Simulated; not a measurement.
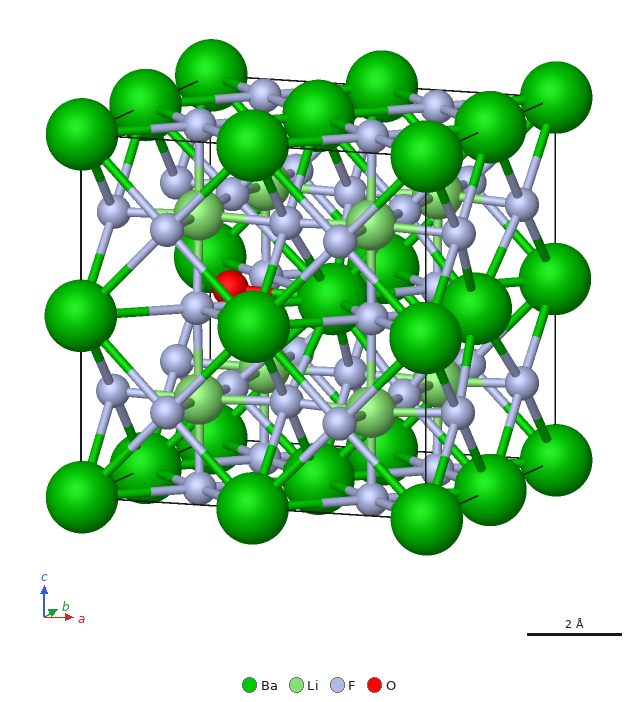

**Figure 1.** The input geometry (ball-and-stick view of the cell of the calculation, seen slightly off an axis).

**Ba$_{8}$Li$_{8}$F$_{24}$O (charge +1): single-point calculation (part 1 of 2)**

System: Ba$_{8}$Li$_{8}$F$_{24}$O (defect cell, 41 atoms in the cell, total charge +1).
Method: DFT, HSE06, PAW, plane waves (unnamed code).

The program's output
```
Pseudopotentials: kind: paw
Functional definition: HSE06
  parameter a = 0.25
  parameter omega = 0.11/bohr
  exchange = pbe_x - a*pbe_x_sr(omega) + a*exact_x_sr(omega)
  correlation = pbe_c
Crystal: 41 atoms, lattice volume = 496.259 Å³
Basis set: ecut = 420 eV, 9771 PW (Γ), exchange–correlation on 108×108×108 points (8 copies of the dense FFT grid, shifted against one another)
Bands: 181, of which v1, the nominal top of the filled ones, is band 139 counted from 1 (138 counted from 0)
Symmetry: 1 space group operations
k-points: 1
Non-local potential: Ba, projectors of the file, l = 0: 3, l = 1: 2, l = 2: 2, l = 3: 2
Non-local potential: Li, projectors of the file, l = 0: 3, l = 1: 2, l = 2: 1
Non-local potential: F, projectors of the file, l = 0: 2, l = 1: 2, l = 2: 1
Non-local potential: O, projectors of the file, l = 0: 2, l = 1: 2, l = 2: 1
PAW form: soft (Blöchl's): semilocal exchange-correlation on the pseudo side does not see the compensation charge
PAW frozen core: Ba, regenerated for the run's functional, and the local potential with it (the file was generated under x = pbe(κ = 0.804, μ = 0.2195149727645171), c = pbe(β = 0.06672455060314922))
PAW frozen core: F, regenerated for the run's functional, and the local potential with it (the file was generated under x = pbe(κ = 0.804, μ = 0.2195149727645171), c = pbe(β = 0.06672455060314922))
PAW frozen core: O, regenerated for the run's functional, and the local potential with it (the file was generated under x = pbe(κ = 0.804, μ = 0.2195149727645171), c = pbe(β = 0.06672455060314922))
PAW one-centre angular grid: Ba, 194 points (default); XC on 64 Gauss nodes
PAW one-centre angular grid: Li, 110 points (default); XC on 96 Gauss nodes
PAW one-centre angular grid: F, 110 points (default); XC on 64 Gauss nodes
PAW one-centre angular grid: O, 110 points (default); XC on 96 Gauss nodes
Initial density: superposition of atomic densities (chi_scale 0.1, normalization cell, long waves kept (reshape's long-wave potential 0.14 eV rms))
Starting moments: Σ|m| = 1.001 μB on 7 of 41 sites
Initial wavefunctions: pseudopotential atomic-orbital guess
Functional: x = pbe(κ = 0.804, μ = 0.2195149727645171), c = pbe(β = 0.06672455060314922), warm-up for x = pbe(κ = 0.804, μ = 0.2195149727645171) + 0.25 (exact − pbe) at short range (hse, ω = 0.20786987370883472 Å⁻¹), c = pbe(β = 0.06672455060314922); HSE06 as pw.x's `hse` composes it (authors' and Libxc's form: `xc: wpbeh`)
iter 1 solved again at ethr=2.64e-2 eV; its pass at ethr=1.00e-1 eV (dr2=7.31e1 eV) is discarded
SCF iter   1: F=—  HF=-69294.890417 eV  |F-HF|=—  |Δ(HF+E_count)|=         —  Δρ=6.17e-2 (↑5.91e-2 ↓6.17e-2)  dr2=7.40e1  dr2_m=2.20e-1  M=1.000 μB ∫|m|=1.058 μB  β_m=0.30  ethr=2.64e-2  ⟨swp⟩=3.0  Hψ=2088  notcnv=0
preconditioner: auto → Kerker (q_TF=auto, 2.476 Å⁻¹)  [metal: Δε(μ)=0.012 eV  Ē_g=14.012 eV  σ=0.010 eV  W_gap=0.29  n_scr=122 (ndim 8)  ℏωp=26.1 eV  f_vac=0.000  D(μ)=45.90/eV (n_scr^D=586)]
spin=Collinear: Kerker preconditioning applied to the charge; magnetization (m = ρ↑ − ρ↓) channel mixes plain (no charge-response kernel on spin).
SCF iter   2: F=—  HF=-69281.185745 eV  |F-HF|=—  |Δ(HF+E_count)|=    1.37e1  Δρ=3.36e-2 (↑2.98e-2 ↓3.36e-2)  dr2=3.17e1  dr2_m=2.25e-1  M=1.000 μB ∫|m|=1.061 μB  β_m=0.30  ethr=2.64e-2  ⟨swp⟩=2.0  Hψ=724  notcnv=0
SCF iter   3: F=—  HF=-69276.263923 eV  |F-HF|=—  |Δ(HF+E_count)|=    4.92e0  Δρ=2.48e-2 (↑2.48e-2 ↓1.95e-2)  dr2=1.01e1  dr2_m=4.52e-1  M=1.000 μB ∫|m|=1.107 μB  β_m=0.30  ethr=1.14e-2  ⟨swp⟩=9.0  Hψ=1159  notcnv=0
SCF iter   4: F=—  HF=-69275.046822 eV  |F-HF|=—  |Δ(HF+E_count)|=    1.22e0  Δρ=2.37e-2 (↑2.37e-2 ↓1.28e-2)  dr2=7.28e0  dr2_m=5.18e-1  M=1.000 μB ∫|m|=1.162 μB  β_m=0.30  ethr=3.64e-3  ⟨swp⟩=2.0  Hψ=724  notcnv=0
SCF iter   5: F=—  HF=-69273.636709 eV  |F-HF|=—  |Δ(HF+E_count)|=    1.41e0  Δρ=1.38e-2 (↑1.38e-2 ↓7.18e-3)  dr2=3.14e0  dr2_m=2.27e-1  M=1.000 μB ∫|m|=1.103 μB  β_m=0.30  ethr=2.63e-3  ⟨swp⟩=8.0  Hψ=835  notcnv=0  defer=2
SCF iter   6: F=—  HF=-69272.907492 eV  |F-HF|=—  |Δ(HF+E_count)|=   7.29e-1  Δρ=9.42e-3 (↑9.42e-3 ↓5.73e-3)  dr2=9.40e-1  dr2_m=1.10e-1  M=1.000 μB ∫|m|=1.140 μB  β_m=0.30  ethr=1.13e-3  ⟨swp⟩=8.0  Hψ=1042  notcnv=0  defer=2
SCF iter   7: F=—  HF=-69272.908829 eV  |F-HF|=—  |Δ(HF+E_count)|=   1.34e-3  Δρ=1.41e-2 (↑1.41e-2 ↓5.27e-3)  dr2=1.12e0  dr2_m=2.34e-1  M=1.000 μB ∫|m|=1.174 μB  β_m=0.30  ethr=3.39e-4  ⟨swp⟩=4.5  Hψ=787  notcnv=0  defer=2
SCF iter   8: F=—  HF=-69272.834466 eV  |F-HF|=—  |Δ(HF+E_count)|=   7.44e-2  Δρ=1.40e-2 (↑1.40e-2 ↓3.64e-3)  dr2=8.47e-1  dr2_m=2.26e-1  M=1.000 μB ∫|m|=1.219 μB  β_m=0.30  ethr=3.39e-4  ⟨swp⟩=6.0  Hψ=773  notcnv=0  defer=2
SCF iter   9: F=—  HF=-69272.822314 eV  |F-HF|=—  |Δ(HF+E_count)|=   1.22e-2  Δρ=1.46e-2 (↑1.46e-2 ↓3.88e-3)  dr2=8.88e-1  dr2_m=2.43e-1  M=1.010 μB ∫|m|=1.266 μB  β_m=0.30  ethr=3.06e-4  ⟨swp⟩=5.5  Hψ=781  notcnv=0
SCF iter  10: F=—  HF=-69272.789249 eV  |F-HF|=—  |Δ(HF+E_count)|=   3.31e-2  Δρ=8.24e-3 (↑8.24e-3 ↓3.38e-3)  dr2=2.98e-1  dr2_m=8.83e-2  M=1.167 μB ∫|m|=1.347 μB  β_m=0.30  ethr=3.06e-4  ⟨swp⟩=5.0  Hψ=734  notcnv=0  defer=1
SCF iter  11: F=—  HF=-69272.789389 eV  |F-HF|=—  |Δ(HF+E_count)|=   1.40e-4  Δρ=4.61e-3 (↑4.61e-3 ↓2.73e-3)  dr2=5.52e-2  dr2_m=4.94e-2  M=1.187 μB ∫|m|=1.364 μB  β_m=0.30  ethr=1.08e-4  ⟨swp⟩=6.5  Hψ=855  notcnv=0  defer=2
SCF iter  12: F=—  HF=-69272.803810 eV  |F-HF|=—  |Δ(HF+E_count)|=   1.44e-2  Δρ=6.65e-3 (↑6.65e-3 ↓4.83e-3)  dr2=8.66e-2  dr2_m=1.19e-1  M=1.594 μB ∫|m|=1.709 μB  β_m=0.30  ethr=1.99e-5  ⟨swp⟩=8.0  Hψ=918  notcnv=0  defer=1
SCF iter  13: F=—  HF=-69272.818266 eV  |F-HF|=—  |Δ(HF+E_count)|=   1.45e-2  Δρ=5.10e-3 (↑5.10e-3 ↓4.61e-3)  dr2=7.34e-2  dr2_m=8.07e-2  M=1.671 μB ∫|m|=1.783 μB  β_m=1.00  ethr=1.99e-5  ⟨swp⟩=3.5  Hψ=773  notcnv=0  defer=1
SCF iter  14: F=—  HF=-69272.838982 eV  |F-HF|=—  |Δ(HF+E_count)|=   2.07e-2  Δρ=1.13e-2 (↑1.13e-2 ↓1.04e-2)  dr2=3.73e-1  dr2_m=3.56e-1  M=2.700 μB ∫|m|=2.737 μB  β_m=1.00  ethr=1.99e-5  ⟨swp⟩=5.5  Hψ=876  notcnv=0  defer=3
SCF iter  15: F=—  HF=-69273.020379 eV  |F-HF|=—  |Δ(HF+E_count)|=   1.81e-1  Δρ=1.20e-2 (↑9.84e-3 ↓1.20e-2)  dr2=9.53e-1  dr2_m=1.51e-1  M=3.000 μB ∫|m|=3.062 μB  β_m=0.30  ethr=1.99e-5  ⟨swp⟩=4.5  Hψ=791  notcnv=0
Mixer restart at iter 15: flushing history
spin-set hold released at iteration 15 (site moments' squared step at or under half its running peak, from the soft ceiling on): the magnetisation degrees of freedom join the quasi-Newton model from the next iteration; the mixer history was flushed
SCF iter  16: F=—  HF=-69272.968783 eV  |F-HF|=—  |Δ(HF+E_count)|=   5.16e-2  Δρ=7.09e-3 (↑7.09e-3 ↓6.23e-3)  dr2=3.33e-1  dr2_m=4.88e-2  M=3.000 μB ∫|m|=3.075 μB  β_m=0.47  ethr=1.99e-5  ⟨swp⟩=6.5  Hψ=1030  notcnv=0  defer=1
SCF iter  17: F=—  HF=-69272.959080 eV  |F-HF|=—  |Δ(HF+E_count)|=   9.70e-3  Δρ=4.58e-3 (↑2.68e-3 ↓4.58e-3)  dr2=2.04e-1  dr2_m=2.42e-2  M=3.000 μB ∫|m|=3.097 μB  β_m=0.51  ethr=1.99e-5  ⟨swp⟩=7.5  Hψ=990  notcnv=0  defer=3
SCF iter  18: F=—  HF=-69272.934421 eV  |F-HF|=—  |Δ(HF+E_count)|=   2.47e-2  Δρ=8.15e-4 (↑7.52e-4 ↓8.15e-4)  dr2=4.90e-2  dr2_m=6.30e-4  M=3.000 μB ∫|m|=3.116 μB  β_m=0.64  ethr=1.99e-5  ⟨swp⟩=9.0  Hψ=983  notcnv=0  defer=2
SCF iter  19: F=—  HF=-69272.927340 eV  |F-HF|=—  |Δ(HF+E_count)|=   7.08e-3  Δρ=6.85e-4 (↑5.17e-4 ↓6.85e-4)  dr2=2.53e-2  dr2_m=4.19e-4  M=3.000 μB ∫|m|=3.120 μB  β_m=0.82  ethr=1.77e-5  ⟨swp⟩=5.5  Hψ=775  notcnv=0  defer=6
Initial density: handed on by an earlier stage of this run
Starting moments: Σ|m| = 1.001 μB on 7 of 41 sites; this step starts from the density that it was given
Initial wavefunctions: those handed on with the density
Functional: x = pbe(κ = 0.804, μ = 0.2195149727645171) + 0.25 (exact − pbe) at short range (hse, ω = 0.20786987370883472 Å⁻¹), c = pbe(β = 0.06672455060314922); HSE06 as pw.x's `hse` composes it (authors' and Libxc's form: `xc: wpbeh`)
Exchange kernel: α = 0.2500, screened, ω = 0.2079 Å⁻¹, Wigner–Seitz truncation, v(0) = 771.9244 eV·Å³, q-mesh 1×1×1, nearest image of the exchange supercell L = 7.92 Å, pair-density grid 40×40×40, without the augmentation charges, whose exchange is taken in its separable form (sized by the pseudopotential files, 54×54×54 at the most)
Frozen-core exchange: fock
preconditioner: auto → none  [insulator: Δε(μ)=2.218 eV  Ē_g=19.711 eV  σ=0.010 eV  W_gap=1.00  n_scr=122 (ndim 8)  ℏωp=26.9 eV  f_vac=0.000  D(μ)=0.00/eV (n_scr^D=0)]
hybrid outer 1: dexx = +2.635e-1 eV, tail = 5.52e-4 eV
preconditioner: auto → none  [insulator: Δε(μ)=1.785 eV  Ē_g=19.550 eV  σ=0.010 eV  W_gap=1.00  n_scr=122 (ndim 8)  ℏωp=26.9 eV  f_vac=0.000  D(μ)=0.00/eV (n_scr^D=0)]
SCF iter   2: F=—  HF=-69308.189760 eV  |F-HF|=—  |Δ(HF+E_count)|=   1.26e-5  Δρ=4.37e-5 (↑4.37e-5 ↓3.56e-5)  dr2=1.27e-5  dr2_m=2.93e-6  M=3.000 μB ∫|m|=3.227 μB  β_m=0.29  ethr=1.31e-8  ⟨swp⟩=4.5  Hψ=970  notcnv=0
SCF iter   3: F=—  HF=-69308.189764 eV  |F-HF|=—  |Δ(HF+E_count)|=   3.62e-6  Δρ=3.30e-5 (↑3.14e-5 ↓3.30e-5)  dr2=7.26e-6  dr2_m=1.92e-6  M=3.000 μB ∫|m|=3.227 μB  β_m=0.60  ethr=3.45e-9  ⟨swp⟩=3.5  Hψ=651  notcnv=0  defer=4
SCF iter   4: F=—  HF=-69308.189766 eV  |F-HF|=—  |Δ(HF+E_count)|=   1.68e-6  Δρ=3.24e-5 (↑1.09e-5 ↓3.24e-5)  dr2=8.39e-6  dr2_m=1.02e-6  M=3.000 μB ∫|m|=3.227 μB  β_m=0.69  ethr=2.44e-9  ⟨swp⟩=5.5  Hψ=860  notcnv=0  defer=1
SCF iter   5: F=—  HF=-69308.189765 eV  |F-HF|=—  |Δ(HF+E_count)|=   1.01e-6  Δρ=1.46e-5 (↑5.71e-6 ↓1.46e-5)  dr2=2.14e-6  dr2_m=1.48e-7  M=3.000 μB ∫|m|=3.227 μB  β_m=0.63  ethr=2.44e-9  ⟨swp⟩=3.0  Hψ=650  notcnv=0  defer=1
iter 6 solved again at ethr=3.34e-11 eV; its pass at ethr=7.11e-10 eV (dr2=9.26e-8 eV) is discarded
SCF iter   6: F=—  HF=-69308.189764 eV  |F-HF|=—  |Δ(HF+E_count)|=   3.79e-7  Δρ=3.49e-6 (↑3.13e-6 ↓3.49e-6)  dr2=9.59e-8  dr2_m=4.09e-9  M=3.000 μB ∫|m|=3.227 μB  β_m=0.77  ethr=3.34e-11  ⟨swp⟩=5.5  Hψ=1721  notcnv=0
SCF iter   7: F=—  HF=-69308.189764 eV  |F-HF|=—  |Δ(HF+E_count)|=   3.40e-8  Δρ=1.15e-6 (↑1.12e-6 ↓1.15e-6)  dr2=2.11e-8  dr2_m=7.56e-10  M=3.000 μB ∫|m|=3.227 μB  β_m=0.69  ethr=3.31e-11  ⟨swp⟩=6.0  Hψ=900  notcnv=0  defer=2
SCF iter   8: F=—  HF=-69308.189764 eV  |F-HF|=—  |Δ(HF+E_count)|=   5.40e-9  Δρ=7.28e-7 (↑2.98e-7 ↓7.28e-7)  dr2=3.45e-9  dr2_m=5.99e-10  M=3.000 μB ∫|m|=3.227 μB  β_m=0.67  ethr=7.20e-12  ⟨swp⟩=5.5  Hψ=786  notcnv=0  defer=2
SCF iter   9: F=—  HF=-69308.189764 eV  |F-HF|=—  |Δ(HF+E_count)|=  2.91e-10  Δρ=2.92e-7 (↑2.65e-7 ↓2.92e-7)  dr2=8.19e-10  dr2_m=9.09e-11  M=3.000 μB ∫|m|=3.227 μB  β_m=0.59  ethr=3.30e-12 (applied; sched 1.14e-12)  ⟨swp⟩=5.0  Hψ=720  notcnv=0  defer=4
SCF iter  10: F=-69308.189764 eV  HF=-69308.189764 eV  |F-HF|=8.73e-11  |Δ(HF+E_count)|=  1.60e-10  Δρ=1.66e-7 (↑1.02e-7 ↓1.66e-7)  dr2=1.41e-10  dr2_m=4.16e-11  M=3.000 μB ∫|m|=3.227 μB  ethr=2.79e-12 (applied; sched 1.00e-12)  ⟨swp⟩=2.0  Hψ=639  notcnv=0
SCF 3 converged in 10 iterations: F = -69308.189764 eV  dr2 = 1.41e-10
  Residual-converged pass: ⟨swp⟩=3.0  Hψ=916  notcnv=0  max |occ|·‖R‖ = 1.8e-7 eV (tolerance 2.7e-7 eV)  dr2=1.46e-10  dr2_m=4.63e-11  dr2_onsite=1.33e-11  max |Δocc| = 0.0e0
  greatest PAW one-centre occupation: 0.999 electrons in one spin orbital (limit 2), on the Li atom at site 14 (counted from 0), in its partial waves of l = 0
hybrid outer 2: dexx = +1.488e-5 eV, tail = 6.08e-8 eV, Δε = 1.05e-2 eV (about 1.51e-4 eV left of the loop's levels), ΔF = 2.17e-2 eV/Å (tail 1.40e-3)
SCF iter   1: F=—  HF=-69308.189764 eV  |F-HF|=—  |Δ(HF+E_count)|=         —  Δρ=9.64e-7 (↑9.54e-7 ↓9.64e-7)  dr2=4.60e-9  dr2_m=8.64e-10  M=3.000 μB ∫|m|=3.227 μB  β_m=0.30  ethr=1.10e-10  ⟨swp⟩=11.0  Hψ=1068  notcnv=0
preconditioner: auto → none  [insulator: Δε(μ)=1.784 eV  Ē_g=19.550 eV  σ=0.010 eV  W_gap=1.00  n_scr=122 (ndim 8)  ℏωp=26.9 eV  f_vac=0.000  D(μ)=0.00/eV (n_scr^D=0)]
SCF iter   2: F=—  HF=-69308.189764 eV  |F-HF|=—  |Δ(HF+E_count)|=   1.30e-9  Δρ=6.79e-7 (↑6.10e-7 ↓6.79e-7)  dr2=1.41e-9  dr2_m=8.65e-10  M=3.000 μB ∫|m|=3.227 μB  β_m=0.45  ethr=3.61e-12 (applied; sched 1.54e-12)  ⟨swp⟩=6.5  Hψ=828  notcnv=0  defer=2
SCF iter   3: F=—  HF=-69308.189764 eV  |F-HF|=—  |Δ(HF+E_count)|=  1.16e-10  Δρ=3.48e-7 (↑2.81e-7 ↓3.48e-7)  dr2=3.11e-10  dr2_m=2.53e-10  M=3.000 μB ∫|m|=3.227 μB  β_m=0.58  ethr=2.80e-12 (applied; sched 1.00e-12)  ⟨swp⟩=3.0  Hψ=641  notcnv=0
SCF iter   4: F=-69308.189764 eV  HF=-69308.189764 eV  |F-HF|=3.06e-10  |Δ(HF+E_count)|=  1.31e-10  Δρ=2.13e-7 (↑7.68e-8 ↓2.13e-7)  dr2=3.61e-10  dr2_m=5.11e-11  M=3.000 μB ∫|m|=3.227 μB  ethr=2.80e-12 (applied; sched 1.00e-12)  ⟨swp⟩=3.0  Hψ=642  notcnv=0
SCF 4 converged in 4 iterations: F = -69308.189764 eV  dr2 = 3.61e-10
  Residual-converged pass: ⟨swp⟩=3.0  Hψ=916  notcnv=0  max |occ|·‖R‖ = 2.4e-7 eV (tolerance 2.7e-7 eV)  dr2=3.84e-10  dr2_m=5.47e-11  dr2_onsite=1.93e-11  max |Δocc| = 0.0e0
hybrid outer 3: dexx = +3.138e-9 eV, tail = 8.72e-10 eV, Δε = 9.96e-5 eV (about 1.57e-5 eV left of the loop's levels), ΔF = 3.50e-4 eV/Å (tail 1.41e-4)
NSCF: frozen V_eff on 1 k-points
this state was not tested for a lower state beside it, because the functional holds exact exchange (a hybrid, or Hartree-Fock), whose exchange loop this test does not read (fock_operator); the stability check (scf.self_checks: high) cannot read this state: a pseudopotential is PAW: the check reads norm-conserving sets alone
hybrid SCF converged: 3 outer / 23 inner (+27 warm-up), last move |dexx| = 3.14e-9 eV, tail = 8.72e-10 eV
Magnetization: 3.0000 μB (140.0000 up, 137.0000 down)
Absolute magnetization: 3.2262 μB (∫|ρ↑−ρ↓|, with the PAW one-centre terms)
Spin contamination: 0.0174 ħ² per cell (⟨S²⟩ above its minimum at these occupations)
Per-site moments (μB) at R_I (Å): [(8.909318217550637e-5, 1.142341198882762), (0.002443554508201852, 1.1135563880436798), (0.00219118187442675, 1.1147662437981298), (0.04987498625999829, 0.9582503734805938), (8.989580300527452e-5, 1.1431053575776582), (0.0022900553513691482, 1.1144053840678876), (0.0025698248744199666, 1.1103359735158354), (0.04901270212451057, 0.9591179747334182), (-0.00076900671
Free energy (F): -69308.189764 eV
Harris-Foulkes:  -69308.189764 eV  (|F-HF|=3.06e-10)
Internal energy: -69308.189764 eV  (E = F + TS)
E sigma→0 (E₀):  -69308.189764 eV
Fermi energy:    4.626595 eV
```

Run time: the HSE06 single point behind this (41 atoms in its input) took 1.9 min on 8 threads of Intel Xeon Platinum 8488C. Command: `dft run in.yaml --threads 8 --pin off --max-ram 13300MiB --runs-dir r --events-out ev --progress --plain`. The host was shared with other jobs. The unnamed code was a development build.
